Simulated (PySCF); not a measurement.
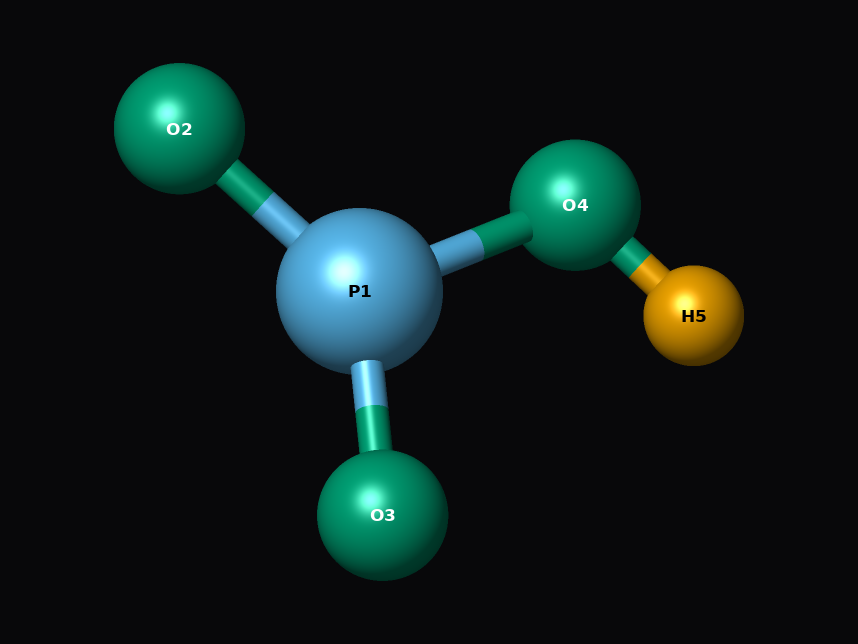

Every bond is drawn as one stick. The computed structure is the end point of a PBE0/def2-TZVP optimisation. Level of theory: PBE0/def2-TZVP (PySCF 2.14.0).

Which bond has the lowest Mayer bond order?

O4–H5, 0.84, at 0.967 Å.

List the Mayer bond orders of P1–O2, P1–O3, P1–O4, O4–H5.

```csv
bond,Mayer order,length (Å)
P1–O2,2.11,1.447
P1–O3,2.06,1.454
P1–O4,1.25,1.574
O4–H5,0.84,0.967
```

The PySCF run behind this (5 atoms in its input) needed 48 s (wall time) on 4 threads (processor not recorded).
